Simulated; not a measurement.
**Molecular dynamics, with input and output: SiN₂H₈O (part 1 of 3)**

- system: SiN₂H₈O
- method: RKS revPBE-D4/cc-pVDZ

It belongs to a series of runs on one base structure; here: dynamics from the highest image of the converged band. Figures and captions count atoms from 1; the log counts them from 0 in places.

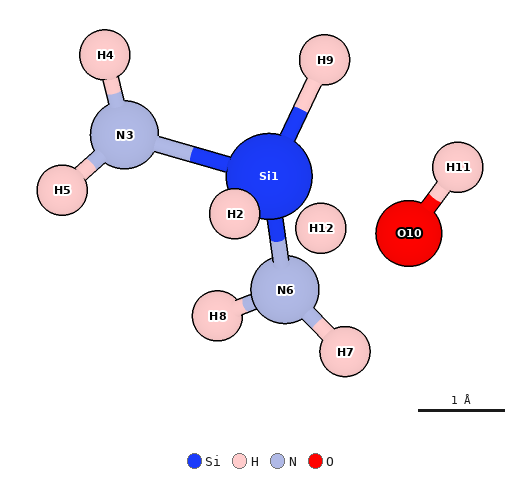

Fig. 1: The input geometry (ball-and-stick view, seen at a tilt; atoms are numbered from 1 in the order of the input).

**Summary**

```json
{"quantity": "outcome", "value": "finished"}
{"quantity": "mean temperature over the second half", "value": "996 K"}
{"quantity": "trajectory", "value": "200 steps, 100 fs"}
{"quantity": "ensemble", "value": "nve"}
{"quantity": "temperature in the input", "value": "100.0 K"}
{"quantity": "time step", "value": "0.5 fs"}
{"quantity": "potential energy (last step)", "value": "−13033.4966 eV"}
{"quantity": "mean-field energy (last step)", "value": "−13032.9206 eV"}
{"quantity": "largest force (length of the vector) (last step)", "value": "2.765 eV/Å"}
{"quantity": "hardware", "value": "2 threads of AMD EPYC (Zen 5), 32 GiB of memory available, shared host"}
{"quantity": "wall time", "value": "2.1 min (CPU time 4.1 min)"}
{"quantity": "peak memory", "value": "0.16 GiB"}
```

**Notes**

So short a trajectory is not equilibrated.

**Input**
```yaml
crystal:
  periodic: [false, false, false]
  atoms:
    - { symbol: Si, position_ang: [-0.239171, 0.05325, -0.273041] }
    - { symbol: H, position_ang: [0.103713, -0.052476, 1.577813] }
    - { symbol: "N", position_ang: [1.501033, 0.154501, -0.637227] }
    - { symbol: H, position_ang: [1.97896, -0.754183, -0.587174] }
    - { symbol: H, position_ang: [2.045363, 0.811584, -0.063392] }
    - { symbol: "N", position_ang: [-0.802715, 1.572533, -0.882363] }
    - { symbol: H, position_ang: [-1.659566, 1.987177, -0.515111] }
    - { symbol: H, position_ang: [-0.14631, 2.246407, -1.278422] }
    - { symbol: H, position_ang: [-0.514105, -1.284587, -0.924125] }
    - { symbol: O, position_ang: [-1.944877, -0.091128, 0.773346] }
    - { symbol: H, position_ang: [-2.28565, -1.005821, 0.679476] }
    - { symbol: H, position_ang: [-0.910872, -0.137457, 1.523721] }
basis:
  gaussian: { orbitals: cc-pVDZ }
hamiltonian:
  xc: revpbe
  dispersion: d4
md:
  timestep: 0.5
  n_steps: 200
  ensemble: nve
  temperature: 100.0
  initial_velocities: maxwell_boltzmann
  seed: 8597
```

Launched with:
```bash
dft run input.yaml --threads 2 --pin off --max-ram 3072MiB --backend cpu --events-out ev --progress --plain --runs-dir out
```

**Output**
```
Engine: dft, x86_64-unknown-linux-gnu
Functional definition: revPBE
  parameter kappa = 1.245
  parameter beta = 0.06672455060314922
  exchange = pbe_x(kappa = kappa, mu = beta*pi^2/3)
  correlation = pbe_c(beta = beta)
1233 factors; their error is unknown
mean field evaluation 1: about -13015.4310 eV, gradient 9.1e1 eV
mean field evaluation 2: about -12951.1260 eV, gradient 1.8e2 eV
mean field evaluation 4: about -13031.2170 eV, gradient 1.4e1 eV
mean field evaluation 8: about -13031.5982 eV, gradient 1.5e-1 eV
mean field evaluation 16: about -13031.5553 eV, gradient 3.5e-4 eV
mean field -13031.55534946 eV, -478.9008259873 hartree, gradient 2.0e-5 eV, S^2 0.000000; 0 other end points of the search recorded, 0 dependent functions left out
the calculation of the forces begins
reference -13031.55539739 eV, -478.9008277486 hartree; 22, 22 occupied and 78, 78 virtual orbitals, 1233 factors
md step     0: t =     0.00 fs  T =   100.0 K  F+E_penalty+E_count = -13032.28695216 eV  E_kin = 0.129260 eV  conserved = -13032.15769217 eV  (29 SCF iters)
these checks for a lower state are left out or cut short: starts, cluster_reference, orbital_swaps, neighbouring_geometries, increment
1233 factors; their error is unknown
mean field -13031.55177566 eV, -478.9006946523 hartree, gradient 1.0e-5 eV, S^2 0.000000; 0 other end points of the search recorded, 0 dependent functions left out
the calculation of the forces begins
reference -13031.55182362 eV, -478.9006964148 hartree; 22, 22 occupied and 78, 78 virtual orbitals, 1233 factors
md step     1: t =     0.50 fs  T =    97.3 K  F+E_penalty+E_count = -13032.28338448 eV  E_kin = 0.125780 eV  conserved = -13032.15760440 eV  (32 SCF iters, 3 dispersion substeps)
[... from here on the SCF iterations and repeated set-up lines of each step are left out, up to the last step ...]
md step     2: t =     1.00 fs  T =    90.6 K  F+E_penalty+E_count = -13032.27456515 eV  E_kin = 0.117161 eV  conserved = -13032.15740392 eV  (32 SCF iters, 3 dispersion substeps)
md step     3: t =     1.50 fs  T =    82.3 K  F+E_penalty+E_count = -13032.26359462 eV  E_kin = 0.106422 eV  conserved = -13032.15717255 eV  (32 SCF iters, 3 dispersion substeps)
md step     4: t =     2.00 fs  T =    75.1 K  F+E_penalty+E_count = -13032.25407484 eV  E_kin = 0.097075 eV  conserved = -13032.15700019 eV  (32 SCF iters, 3 dispersion substeps)
md step     5: t =     2.50 fs  T =    71.0 K  F+E_penalty+E_count = -13032.24870747 eV  E_kin = 0.091758 eV  conserved = -13032.15694978 eV  (32 SCF iters, 3 dispersion substeps)
md step     6: t =     3.00 fs  T =    70.6 K  F+E_penalty+E_count = -13032.24830836 eV  E_kin = 0.091275 eV  conserved = -13032.15703379 eV  (32 SCF iters, 3 dispersion substeps)
md step     7: t =     3.50 fs  T =    73.0 K  F+E_penalty+E_count = -13032.25160528 eV  E_kin = 0.094393 eV  conserved = -13032.15721189 eV  (32 SCF iters, 3 dispersion substeps)
md step     8: t =     4.00 fs  T =    76.2 K  F+E_penalty+E_count = -13032.25586093 eV  E_kin = 0.098452 eV  conserved = -13032.15740923 eV  (32 SCF iters, 3 dispersion substeps)
md step     9: t =     4.50 fs  T =    77.8 K  F+E_penalty+E_count = -13032.25804429 eV  E_kin = 0.100500 eV  conserved = -13032.15754454 eV  (32 SCF iters, 3 dispersion substeps)
md step    10: t =     5.00 fs  T =    76.2 K  F+E_penalty+E_count = -13032.25610397 eV  E_kin = 0.098545 eV  conserved = -13032.15755912 eV  (32 SCF iters, 3 dispersion substeps)
md step    11: t =     5.50 fs  T =    71.5 K  F+E_penalty+E_count = -13032.24988633 eV  E_kin = 0.092448 eV  conserved = -13032.15743877 eV  (32 SCF iters, 3 dispersion substeps)
md step    12: t =     6.00 fs  T =    65.1 K  F+E_penalty+E_count = -13032.24134350 eV  E_kin = 0.084118 eV  conserved = -13032.15722501 eV  (32 SCF iters, 3 dispersion substeps)
md step    13: t =     6.50 fs  T =    59.5 K  F+E_penalty+E_count = -13032.23386767 eV  E_kin = 0.076862 eV  conserved = -13032.15700583 eV  (32 SCF iters, 3 dispersion substeps)
md step    14: t =     7.00 fs  T =    57.3 K  F+E_penalty+E_count = -13032.23091206 eV  E_kin = 0.074031 eV  conserved = -13032.15688091 eV  (32 SCF iters, 3 dispersion substeps)
md step    15: t =     7.50 fs  T =    60.0 K  F+E_penalty+E_count = -13032.23444726 eV  E_kin = 0.077535 eV  conserved = -13032.15691177 eV  (32 SCF iters, 3 dispersion substeps)
md step    16: t =     8.00 fs  T =    67.2 K  F+E_penalty+E_count = -13032.24400734 eV  E_kin = 0.086921 eV  conserved = -13032.15708674 eV  (31 SCF iters, 3 dispersion substeps)
md step    17: t =     8.50 fs  T =    77.0 K  F+E_penalty+E_count = -13032.25685246 eV  E_kin = 0.099527 eV  conserved = -13032.15732550 eV  (32 SCF iters, 3 dispersion substeps)
md step    18: t =     9.00 fs  T =    86.4 K  F+E_penalty+E_count = -13032.26918628 eV  E_kin = 0.111664 eV  conserved = -13032.15752244 eV  (29 SCF iters, 3 dispersion substeps)
md step    19: t =     9.50 fs  T =    93.0 K  F+E_penalty+E_count = -13032.27780780 eV  E_kin = 0.120213 eV  conserved = -13032.15759471 eV  (32 SCF iters, 3 dispersion substeps)
md step    20: t =    10.00 fs  T =    95.9 K  F+E_penalty+E_count = -13032.28143464 eV  E_kin = 0.123918 eV  conserved = -13032.15751657 eV  (32 SCF iters, 3 dispersion substeps)
md step    21: t =    10.50 fs  T =    95.8 K  F+E_penalty+E_count = -13032.28116033 eV  E_kin = 0.123837 eV  conserved = -13032.15732326 eV  (32 SCF iters, 3 dispersion substeps)
md step    22: t =    11.00 fs  T =    95.0 K  F+E_penalty+E_count = -13032.27993165 eV  E_kin = 0.122838 eV  conserved = -13032.15709383 eV  (32 SCF iters, 3 dispersion substeps)
md step    23: t =    11.50 fs  T =    96.2 K  F+E_penalty+E_count = -13032.28130578 eV  E_kin = 0.124386 eV  conserved = -13032.15691959 eV  (32 SCF iters, 3 dispersion substeps)
md step    24: t =    12.00 fs  T =   101.4 K  F+E_penalty+E_count = -13032.28800017 eV  E_kin = 0.131131 eV  conserved = -13032.15686909 eV  (32 SCF iters, 3 dispersion substeps)
md step    25: t =    12.50 fs  T =   111.3 K  F+E_penalty+E_count = -13032.30082262 eV  E_kin = 0.143861 eV  conserved = -13032.15696119 eV  (32 SCF iters, 3 dispersion substeps)
md step    26: t =    13.00 fs  T =   124.8 K  F+E_penalty+E_count = -13032.31844350 eV  E_kin = 0.161286 eV  conserved = -13032.15715784 eV  (30 SCF iters, 3 dispersion substeps)
md step    27: t =    13.50 fs  T =   139.8 K  F+E_penalty+E_count = -13032.33814295 eV  E_kin = 0.180762 eV  conserved = -13032.15738045 eV  (31 SCF iters, 3 dispersion substeps)
md step    28: t =    14.00 fs  T =   154.4 K  F+E_penalty+E_count = -13032.35717504 eV  E_kin = 0.199632 eV  conserved = -13032.15754340 eV  (31 SCF iters, 3 dispersion substeps)
md step    29: t =    14.50 fs  T =   167.4 K  F+E_penalty+E_count = -13032.37399411 eV  E_kin = 0.216406 eV  conserved = -13032.15758823 eV  (31 SCF iters, 3 dispersion substeps)
md step    30: t =    15.00 fs  T =   178.9 K  F+E_penalty+E_count = -13032.38879608 eV  E_kin = 0.231294 eV  conserved = -13032.15750209 eV  (30 SCF iters, 3 dispersion substeps)
md step    31: t =    15.50 fs  T =   190.4 K  F+E_penalty+E_count = -13032.40340455 eV  E_kin = 0.246082 eV  conserved = -13032.15732212 eV  (32 SCF iters, 3 dispersion substeps)
md step    32: t =    16.00 fs  T =   203.9 K  F+E_penalty+E_count = -13032.42063594 eV  E_kin = 0.263511 eV  conserved = -13032.15712503 eV  (32 SCF iters, 3 dispersion substeps)
md step    33: t =    16.50 fs  T =   221.4 K  F+E_penalty+E_count = -13032.44323993 eV  E_kin = 0.286243 eV  conserved = -13032.15699692 eV  (32 SCF iters, 3 dispersion substeps)
md step    34: t =    17.00 fs  T =   244.3 K  F+E_penalty+E_count = -13032.47277492 eV  E_kin = 0.315776 eV  conserved = -13032.15699872 eV  (31 SCF iters, 3 dispersion substeps)
md step    35: t =    17.50 fs  T =   272.1 K  F+E_penalty+E_count = -13032.50890260 eV  E_kin = 0.351767 eV  conserved = -13032.15713511 eV  (31 SCF iters, 3 dispersion substeps)
md step    36: t =    18.00 fs  T =   303.3 K  F+E_penalty+E_count = -13032.54939568 eV  E_kin = 0.392040 eV  conserved = -13032.15735544 eV  (30 SCF iters, 3 dispersion substeps)
md step    37: t =    18.50 fs  T =   335.2 K  F+E_penalty+E_count = -13032.59087165 eV  E_kin = 0.433293 eV  conserved = -13032.15757895 eV  (29 SCF iters, 3 dispersion substeps)
md step    38: t =    19.00 fs  T =   365.4 K  F+E_penalty+E_count = -13032.63003443 eV  E_kin = 0.472309 eV  conserved = -13032.15772580 eV  (31 SCF iters, 3 dispersion substeps)
md step    39: t =    19.50 fs  T =   392.5 K  F+E_penalty+E_count = -13032.66504503 eV  E_kin = 0.507305 eV  conserved = -13032.15773965 eV  (31 SCF iters, 3 dispersion substeps)
md step    40: t =    20.00 fs  T =   416.9 K  F+E_penalty+E_count = -13032.69646607 eV  E_kin = 0.538857 eV  conserved = -13032.15760877 eV  (30 SCF iters, 3 dispersion substeps)
md step    41: t =    20.50 fs  T =   440.8 K  F+E_penalty+E_count = -13032.72713905 eV  E_kin = 0.569756 eV  conserved = -13032.15738346 eV  (31 SCF iters, 3 dispersion substeps)
md step    42: t =    21.00 fs  T =   467.2 K  F+E_penalty+E_count = -13032.76100826 eV  E_kin = 0.603841 eV  conserved = -13032.15716681 eV  (31 SCF iters, 3 dispersion substeps)
md step    43: t =    21.50 fs  T =   498.6 K  F+E_penalty+E_count = -13032.80156376 eV  E_kin = 0.644474 eV  conserved = -13032.15708984 eV  (31 SCF iters, 3 dispersion substeps)
md step    44: t =    22.00 fs  T =   535.9 K  F+E_penalty+E_count = -13032.85001935 eV  E_kin = 0.692752 eV  conserved = -13032.15726757 eV  (31 SCF iters, 3 dispersion substeps)
md step    45: t =    22.50 fs  T =   576.9 K  F+E_penalty+E_count = -13032.90339101 eV  E_kin = 0.745701 eV  conserved = -13032.15769009 eV  (31 SCF iters, 3 dispersion substeps)
md step    46: t =    23.00 fs  T =   616.2 K  F+E_penalty+E_count = -13032.95460910 eV  E_kin = 0.796456 eV  conserved = -13032.15815263 eV  (31 SCF iters, 3 dispersion substeps)
md step    47: t =    23.50 fs  T =   648.2 K  F+E_penalty+E_count = -13032.99616236 eV  E_kin = 0.837810 eV  conserved = -13032.15835215 eV  (31 SCF iters, 3 dispersion substeps)
md step    48: t =    24.00 fs  T =   670.7 K  F+E_penalty+E_count = -13033.02504004 eV  E_kin = 0.866952 eV  conserved = -13032.15808808 eV  (31 SCF iters, 3 dispersion substeps)
md step    49: t =    24.50 fs  T =   687.0 K  F+E_penalty+E_count = -13033.04549898 eV  E_kin = 0.888024 eV  conserved = -13032.15747546 eV  (32 SCF iters, 3 dispersion substeps)
md step    50: t =    25.00 fs  T =   704.0 K  F+E_penalty+E_count = -13033.06694788 eV  E_kin = 0.909999 eV  conserved = -13032.15694905 eV  (32 SCF iters, 3 dispersion substeps)
md step    51: t =    25.50 fs  T =   727.6 K  F+E_penalty+E_count = -13033.09737549 eV  E_kin = 0.940478 eV  conserved = -13032.15689722 eV  (32 SCF iters, 3 dispersion substeps)
md step    52: t =    26.00 fs  T =   758.5 K  F+E_penalty+E_count = -13033.13767539 eV  E_kin = 0.980396 eV  conserved = -13032.15727941 eV  (30 SCF iters, 3 dispersion substeps)
md step    53: t =    26.50 fs  T =   792.5 K  F+E_penalty+E_count = -13033.18214640 eV  E_kin = 1.024412 eV  conserved = -13032.15773415 eV  (31 SCF iters, 3 dispersion substeps)
md step    54: t =    27.00 fs  T =   824.5 K  F+E_penalty+E_count = -13033.22375154 eV  E_kin = 1.065775 eV  conserved = -13032.15797626 eV  (31 SCF iters, 3 dispersion substeps)
md step    55: t =    27.50 fs  T =   851.5 K  F+E_penalty+E_count = -13033.25855786 eV  E_kin = 1.100590 eV  conserved = -13032.15796822 eV  (30 SCF iters, 3 dispersion substeps)
md step    56: t =    28.00 fs  T =   873.2 K  F+E_penalty+E_count = -13033.28652301 eV  E_kin = 1.128705 eV  conserved = -13032.15781767 eV  (30 SCF iters, 3 dispersion substeps)
md step    57: t =    28.50 fs  T =   891.3 K  F+E_penalty+E_count = -13033.30976217 eV  E_kin = 1.152130 eV  conserved = -13032.15763175 eV  (30 SCF iters, 3 dispersion substeps)
md step    58: t =    29.00 fs  T =   907.7 K  F+E_penalty+E_count = -13033.33076631 eV  E_kin = 1.173313 eV  conserved = -13032.15745292 eV  (30 SCF iters, 3 dispersion substeps)
md step    59: t =    29.50 fs  T =   924.3 K  F+E_penalty+E_count = -13033.35200870 eV  E_kin = 1.194697 eV  conserved = -13032.15731135 eV  (30 SCF iters, 3 dispersion substeps)
md step    60: t =    30.00 fs  T =   942.7 K  F+E_penalty+E_count = -13033.37583843 eV  E_kin = 1.218552 eV  conserved = -13032.15728639 eV  (30 SCF iters, 3 dispersion substeps)
md step    61: t =    30.50 fs  T =   963.7 K  F+E_penalty+E_count = -13033.40310976 eV  E_kin = 1.245649 eV  conserved = -13032.15746123 eV  (30 SCF iters, 3 dispersion substeps)
md step    62: t =    31.00 fs  T =   985.3 K  F+E_penalty+E_count = -13033.43145962 eV  E_kin = 1.273662 eV  conserved = -13032.15779811 eV  (30 SCF iters, 3 dispersion substeps)
md step    63: t =    31.50 fs  T =  1004.0 K  F+E_penalty+E_count = -13033.45586132 eV  E_kin = 1.297772 eV  conserved = -13032.15808949 eV  (30 SCF iters, 3 dispersion substeps)
md step    64: t =    32.00 fs  T =  1016.6 K  F+E_penalty+E_count = -13033.47209976 eV  E_kin = 1.314019 eV  conserved = -13032.15808057 eV  (30 SCF iters, 3 dispersion substeps)
md step    65: t =    32.50 fs  T =  1023.4 K  F+E_penalty+E_count = -13033.48063234 eV  E_kin = 1.322909 eV  conserved = -13032.15772371 eV  (29 SCF iters, 3 dispersion substeps)
md step    66: t =    33.00 fs  T =  1028.7 K  F+E_penalty+E_count = -13033.48699800 eV  E_kin = 1.329658 eV  conserved = -13032.15733968 eV  (30 SCF iters, 3 dispersion substeps)
md step    67: t =    33.50 fs  T =  1036.3 K  F+E_penalty+E_count = -13033.49692916 eV  E_kin = 1.339581 eV  conserved = -13032.15734857 eV  (30 SCF iters, 3 dispersion substeps)
md step    68: t =    34.00 fs  T =  1046.4 K  F+E_penalty+E_count = -13033.51033784 eV  E_kin = 1.352584 eV  conserved = -13032.15775361 eV  (30 SCF iters, 3 dispersion substeps)
md step    69: t =    34.50 fs  T =  1054.6 K  F+E_penalty+E_count = -13033.52128799 eV  E_kin = 1.363168 eV  conserved = -13032.15812047 eV  (30 SCF iters, 3 dispersion substeps)
md step    70: t =    35.00 fs  T =  1056.9 K  F+E_penalty+E_count = -13033.52421218 eV  E_kin = 1.366115 eV  conserved = -13032.15809745 eV  (30 SCF iters, 3 dispersion substeps)
md step    71: t =    35.50 fs  T =  1053.3 K  F+E_penalty+E_count = -13033.51920805 eV  E_kin = 1.361480 eV  conserved = -13032.15772801 eV  (30 SCF iters, 3 dispersion substeps)
md step    72: t =    36.00 fs  T =  1047.8 K  F+E_penalty+E_count = -13033.51169271 eV  E_kin = 1.354401 eV  conserved = -13032.15729186 eV  (30 SCF iters, 3 dispersion substeps)
md step    73: t =    36.50 fs  T =  1045.4 K  F+E_penalty+E_count = -13033.50824846 eV  E_kin = 1.351223 eV  conserved = -13032.15702512 eV  (29 SCF iters, 3 dispersion substeps)
md step    74: t =    37.00 fs  T =  1048.9 K  F+E_penalty+E_count = -13033.51283193 eV  E_kin = 1.355839 eV  conserved = -13032.15699317 eV  (30 SCF iters, 3 dispersion substeps)
md step    75: t =    37.50 fs  T =  1058.8 K  F+E_penalty+E_count = -13033.52577197 eV  E_kin = 1.368628 eV  conserved = -13032.15714368 eV  (29 SCF iters, 3 dispersion substeps)
md step    76: t =    38.00 fs  T =  1073.3 K  F+E_penalty+E_count = -13033.54477982 eV  E_kin = 1.387365 eV  conserved = -13032.15741462 eV  (30 SCF iters, 3 dispersion substeps)
md step    77: t =    38.50 fs  T =  1089.4 K  F+E_penalty+E_count = -13033.56586689 eV  E_kin = 1.408122 eV  conserved = -13032.15774487 eV  (29 SCF iters, 3 dispersion substeps)
md step    78: t =    39.00 fs  T =  1103.3 K  F+E_penalty+E_count = -13033.58410120 eV  E_kin = 1.426097 eV  conserved = -13032.15800376 eV  (30 SCF iters, 3 dispersion substeps)
md step    79: t =    39.50 fs  T =  1112.3 K  F+E_penalty+E_count = -13033.59569919 eV  E_kin = 1.437712 eV  conserved = -13032.15798721 eV  (30 SCF iters, 3 dispersion substeps)
md step    80: t =    40.00 fs  T =  1116.9 K  F+E_penalty+E_count = -13033.60130395 eV  E_kin = 1.443746 eV  conserved = -13032.15755780 eV  (30 SCF iters, 3 dispersion substeps)
md step    81: t =    40.50 fs  T =  1122.5 K  F+E_penalty+E_count = -13033.60785464 eV  E_kin = 1.450973 eV  conserved = -13032.15688123 eV  (30 SCF iters, 3 dispersion substeps)
```
